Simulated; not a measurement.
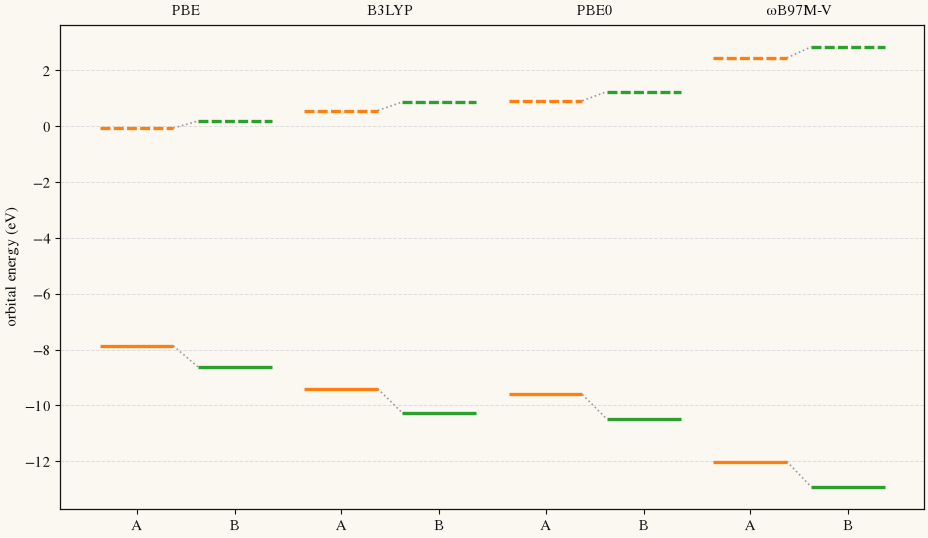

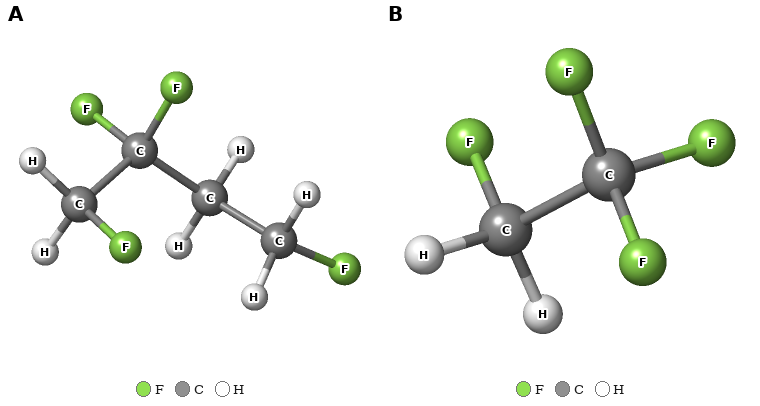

One change: A, C₄H₆F₄ (SMILES FCCC(F)(F)CF), becomes B, C₂H₂F₄ (SMILES FCC(F)(F)F). C₂H₄F (bound through C) on C is replaced by F. HOMO (solid) and LUMO (dashed) computed in def2-TZVPP at PBE0-D4/def2-TZVP geometries, both minima by their frequencies, gas phase. Empty levels above zero depend strongly on the basis.

Question: What does the change do to HOMO and LUMO?

Answer: PBE: the HOMO falls by 0.75 eV, the LUMO rises by 0.25 eV, and the separation goes from 7.80 to 8.81 eV. B3LYP: the HOMO falls by 0.87 eV, the LUMO rises by 0.31 eV, and the separation goes from 9.97 to 11.15 eV. PBE0: the HOMO falls by 0.88 eV, the LUMO rises by 0.33 eV, and the separation goes from 10.52 to 11.74 eV. ωB97M-V: the HOMO falls by 0.91 eV, the LUMO rises by 0.40 eV, and the separation goes from 14.46 to 15.78 eV.

Question: Do the functionals agree on the effect?

Answer: They agree on the direction for both levels; the HOMO shift lies between −0.91 and −0.75 eV and the LUMO shift between 0.25 and 0.40 eV, while the separations themselves differ by up to 7.0 eV between functionals.

Caveats: one conformer of each flexible molecule.
